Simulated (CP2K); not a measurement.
**PM6 run of C2H7FSi2 (SMILES F[Si]1([SiH3])CC1)**

What is the vertical ionisation energy of C2H7FSi2 at PM6? 

Program for the calculation: CP2K 2026.2.

1 further run of the same task is left out (set aside as unsound or not needed).

## 1. Starting point

The species is C2H7FSi2 (12 atoms), meant as a singlet with charge 0. As SMILES, `F[Si]1([SiH3])CC1`. Geometry: a rough force-field guess.

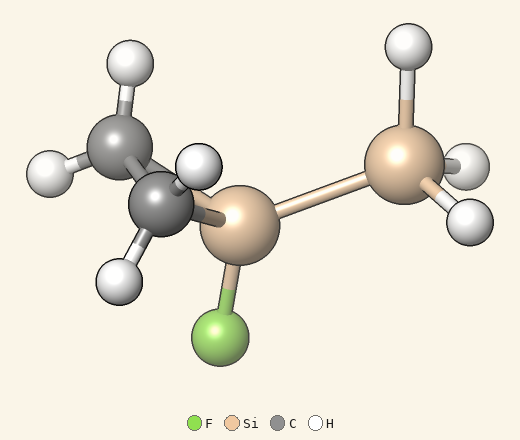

Viewed from a chosen angle; fluorine green, silicon light orange, carbon grey, hydrogen white.

## 2. Energy and forces at PM6

run.inp

```
&FORCE_EVAL
 METHOD Quickstep
 &DFT
  CHARGE 0
  MULTIPLICITY 1
  # Quickstep
  &QS
   METHOD PM6
   EPS_DEFAULT 1.0E-10
   &SE
    &COULOMB
     CUTOFF [angstrom] 50
     RC_RANGE [angstrom] 0
    &END
    &EXCHANGE
     CUTOFF [angstrom] 50
     RC_RANGE [angstrom] 0
    &END
   &END
  &END
  # no periodic images
  &POISSON
   PERIODIC NONE
   POISSON_SOLVER ANALYTIC
  &END
  # self-consistent field
  &SCF
   SCF_GUESS ATOMIC
   EPS_SCF 1.0E-07
   MAX_SCF 80
   ADDED_MOS 2
   &DIAGONALIZATION
    ALGORITHM STANDARD
   &END
   &MIXING
    METHOD DIRECT_P_MIXING
    ALPHA 0.4
   &END
  &END
  &PRINT
   &MOMENTS
    PERIODIC F
    REFERENCE COM
    MAX_MOMENT 1
   &END
   &MO ON
    ENERGIES T
    OCCUPATION_NUMBERS T
    NDIGITS 6
    &EACH
     QS_SCF 0
    &END
    ADD_LAST NUMERIC
   &END
   &HIRSHFELD OFF
   &END
  &END
 &END
 &SUBSYS
  # vacuum box
  &CELL
   ABC [angstrom] 16.5 15.5 16.8
   PERIODIC NONE
  &END
  &COORD
   F      6.005350     7.200650     8.842250
   Si     7.470150     7.390450     8.374450
   Si     9.107350     7.243750     9.847250
   C      7.662450     8.905250     7.252950
   C      7.711050     7.563950     6.563650
   H      9.137750     8.391750    10.824950
   H     10.494650     7.253050     9.190250
   H      9.108550     5.999150    10.644450
   H      6.664050     9.459450     7.207450
   H      8.479150     9.500850     7.398650
   H      8.666350     7.289650     6.203050
   H      6.903950     7.251450     5.975050
  &END
 &END
 &PRINT
  &FORCES ON
  &END
 &END
&END
&GLOBAL
 PROJECT run
 RUN_TYPE ENERGY_FORCE
 PRINT_LEVEL MEDIUM
&END
```

Started as:

```bash
$ OMP_NUM_THREADS=1 cp2k.psmp -i run.inp > run.out 2>&1
```

Log:

```text
CP2K| version string:                                       CP2K version 2026.2
[...]
 GLOBAL| Method name                                                        CP2K
[...]
 GLOBAL| Run type                                                   ENERGY_FORCE
[...]
                             - Atoms:                                         12
[...]
                             - Spherical basis functions:                     37
[...]
 Number of electrons:                                                         30
[...]
     1 P_Mix/Diag. 0.40E+00    0.0     0.76269065       -28.2057592847 -2.82E+01
[...]
    27 DIIS/Diag.  0.43E-07    0.0     0.00000004       -35.1784387652 -1.71E-13
  *** SCF run converged in    27 steps ***
  Core-core repulsion energy [eV]:                           1910.81132950840288
  Core Hamiltonian energy [eV]:                             -1553.91509915969300
  Two-electron integral energy [eV]:                        -2628.30046212377238
  Electronic energy [eV]:                                   -2868.06533022157919
  Total energy [eV]:                                         -957.25400071317631
  Atomic reference energy [eV]:                               955.00207966958340
  Heat of formation [kcal/mol]:                               -51.93053705388132
[...]
 SE_DIPOLE| Moment [Debye]         -0.97103464       1.03162955      -1.17460730
 SE_DIPOLE| Derivative [a.u.]       0.00000000       0.00000000       0.00000000
 ENERGY| Total FORCE_EVAL ( QS ) energy [hartree]            -35.178438765161822
 FORCES| Atomic forces [hartree/bohr]
 FORCES|   Atom     x               y               z               |f|
 FORCES|      1 -1.54333332E-02 -9.42905107E-03  1.17466095E-02   2.15656582E-02
 FORCES|      2  3.18707042E-02  2.32234505E-02  9.90371110E-03   4.06589957E-02
 FORCES|      3 -1.93417313E-03  9.87401110E-04 -1.24207145E-02   1.26091290E-02
 FORCES|      4 -5.41192966E-02 -7.09080975E-04  4.40560845E-02   6.97878187E-02
 FORCES|      5  7.16533411E-03 -2.57993679E-02  1.24186666E-02   2.95156344E-02
 FORCES|      6 -4.22969278E-03 -5.08614420E-04 -2.91087093E-03   5.15966658E-03
 FORCES|      7 -1.15367296E-02  1.14936400E-03 -1.45033661E-03   1.16842049E-02
 FORCES|      8 -2.32214242E-03 -5.67053357E-03  3.96001141E-03   7.29581981E-03
 FORCES|      9  2.11629720E-02 -1.86439242E-03 -9.61977961E-03   2.33213959E-02
 FORCES|     10  2.67541740E-02  2.55773661E-02 -1.03858516E-02   3.84428589E-02
 FORCES|     11  1.83069155E-02 -5.68742341E-03 -1.95244895E-02   2.73623031E-02
 FORCES|     12 -1.56847322E-02 -1.26911793E-03 -2.57730402E-02   3.01972033E-02
 FORCES| Sum     2.22044605E-16 -4.92661467E-16 -1.94289029E-16
[...]
```

It took 0.48 s on 1 thread of Arm Neoverse N1, shared host; peak memory 0.14 GiB.

## 3. The doublet cation, same level

calc.inp

```
&GLOBAL
   PROJECT_NAME calc
   RUN_TYPE ENERGY_FORCE
   PRINT_LEVEL MEDIUM
&END GLOBAL

&FORCE_EVAL
   METHOD QUICKSTEP
   &DFT
      CHARGE 1
      MULTIPLICITY 2
      UNRESTRICTED_KOHN_SHAM T
      &QS
         METHOD PM6
         EPS_DEFAULT 1.0E-10
         &SE
            &COULOMB
               CUTOFF [angstrom] 50
               RC_RANGE [angstrom] 0
            &END COULOMB
            &EXCHANGE
               CUTOFF [angstrom] 50
               RC_RANGE [angstrom] 0
            &END EXCHANGE
         &END SE
      &END QS
      &POISSON
         PERIODIC NONE
         POISSON_SOLVER ANALYTIC
      &END POISSON
      # SCF settings
      &SCF
         SCF_GUESS ATOMIC
         EPS_SCF 1.0E-07
         MAX_SCF 150
         ADDED_MOS 8
         &DIAGONALIZATION
            ALGORITHM STANDARD
         &END DIAGONALIZATION
         &MIXING
            METHOD DIRECT_P_MIXING
            ALPHA 0.4
         &END MIXING
      &END SCF
      &PRINT
         &MOMENTS
            PERIODIC F
            REFERENCE COM
            MAX_MOMENT 1
         &END MOMENTS
         &MO ON
            ENERGIES T
            OCCUPATION_NUMBERS T
            NDIGITS 6
            &EACH
               QS_SCF 0
            &END EACH
            ADD_LAST NUMERIC
         &END MO
         &HIRSHFELD OFF
         &END HIRSHFELD
      &END PRINT
   &END DFT
   &SUBSYS
      &CELL
         ABC [angstrom] 16.5 15.5 16.8
         PERIODIC NONE
      &END CELL
      &COORD
         F      6.005350     7.200650     8.842250
         Si     7.470150     7.390450     8.374450
         Si     9.107350     7.243750     9.847250
         C      7.662450     8.905250     7.252950
         C      7.711050     7.563950     6.563650
         H      9.137750     8.391750    10.824950
         H     10.494650     7.253050     9.190250
         H      9.108550     5.999150    10.644450
         H      6.664050     9.459450     7.207450
         H      8.479150     9.500850     7.398650
         H      8.666350     7.289650     6.203050
         H      6.903950     7.251450     5.975050
      &END COORD
   &END SUBSYS
   # extra output
   &PRINT
      &FORCES ON
      &END FORCES
   &END PRINT
&END FORCE_EVAL
```

Started as:

```bash
$ OMP_NUM_THREADS=1 cp2k.psmp -i calc.inp -o calc.out
```

Log:

```text
CP2K| version string:                                       CP2K version 2026.2
[...]
 GLOBAL| Method name                                                        CP2K
[...]
 GLOBAL| Run type                                                   ENERGY_FORCE
[...]
                             - Atoms:                                         12
[...]
                             - Spherical basis functions:                     37
[...]
 Number of electrons:                                                         15
[...]
     1 P_Mix/Diag. 0.40E+00    0.0     0.37373483       -27.8988781879 -2.79E+01
[...]
    28 DIIS/Diag.  0.93E-07    0.0     0.00000008       -34.8961636564 -5.26E-13
  *** SCF run converged in    28 steps ***
  Core-core repulsion energy [eV]:                           1910.81132950840288
  Core Hamiltonian energy [eV]:                             -1530.10627604767910
  Two-electron integral energy [eV]:                        -2660.55591567242618
  Electronic energy [eV]:                                   -2860.38423388389265
  Total energy [eV]:                                         -949.57290437548932
  Atomic reference energy [eV]:                               955.00207966958340
  Heat of formation [kcal/mol]:                               125.19976647677329
[...]
 SE_DIPOLE| Moment [Debye]         -0.99688339      -0.65394849       1.48053967
 SE_DIPOLE| Derivative [a.u.]       0.00000000       0.00000000       0.00000000
 ENERGY| Total FORCE_EVAL ( QS ) energy [hartree]            -34.896163656399466
 FORCES| Atomic forces [hartree/bohr]
 FORCES|   Atom     x               y               z               |f|
 FORCES|      1 -5.87483665E-03 -4.51895943E-03  7.50929259E-03   1.05510272E-02
 FORCES|      2  1.66106847E-02 -3.07346086E-02  6.67699267E-02   7.53575087E-02
 FORCES|      3  9.79090549E-03  6.76920621E-04  6.10775334E-04   9.83326489E-03
 FORCES|      4 -4.61715771E-02 -7.75147559E-03 -4.42461597E-02   6.44175640E-02
 FORCES|      5  1.03601159E-02  3.91116342E-02  1.90360567E-02   4.47149123E-02
 FORCES|      6 -7.95647760E-03  9.83438785E-04 -6.59040282E-03   1.03781548E-02
 FORCES|      7 -1.51294051E-02  1.90986061E-03 -5.82101450E-03   1.63227043E-02
 FORCES|      8 -7.51270607E-03 -6.28127659E-03 -3.34655222E-04   9.79832548E-03
 FORCES|      9  1.08752795E-02 -1.27185671E-03  4.38150003E-04   1.09581613E-02
 FORCES|     10  3.39066102E-02  2.51769419E-02  3.41183565E-03   4.23695319E-02
 FORCES|     11  2.34974893E-02 -1.02738580E-02 -1.72367805E-02   3.08996887E-02
 FORCES|     12 -2.23960825E-02 -7.02676108E-03 -2.35470243E-02   3.32478907E-02
 FORCES| Sum     4.16333634E-16 -3.12250226E-16  6.45317133E-16
[...]
```

It took 0.55 s on 1 thread of Arm Neoverse N1, shared host; peak memory 0.14 GiB.

## 4. Outcome

Level: PM6.

| quantity | value |
| --- | --- |
| singlet C2H7FSi2: total energy | -35.17844 Eh |
| singlet C2H7FSi2: dipole moment | 1.84 D |
| singlet C2H7FSi2: HOMO energy | -8.26 eV |
| singlet C2H7FSi2: LUMO energy | -0.89 eV |
| singlet C2H7FSi2: HOMO–LUMO gap | 7.37 eV |
| singlet C2H7FSi2: heat of formation at this unrelaxed shape | -51.9 kcal/mol |
| singlet C2H7FSi2: largest force on an atom | 3.589 eV/Å |
| doublet cation: total energy | -34.89616 Eh |
| doublet cation: HOMO energy (highest over α and β) | -13.98 eV |
| doublet cation: LUMO energy (lowest over α and β) | -7.16 eV |
| doublet cation: heat of formation at this unrelaxed shape | 125.2 kcal/mol |
| doublet cation: largest force on an atom | 3.875 eV/Å |
| vertical ionisation energy (to the doublet cation) | 7.681 eV |

Removing an electron at fixed nuclei costs 7.68 eV (177 kcal/mol). The largest force (singlet C2H7FSi2) is 3.59 eV/Å: the shape isn't a stationary point for this species at this level.
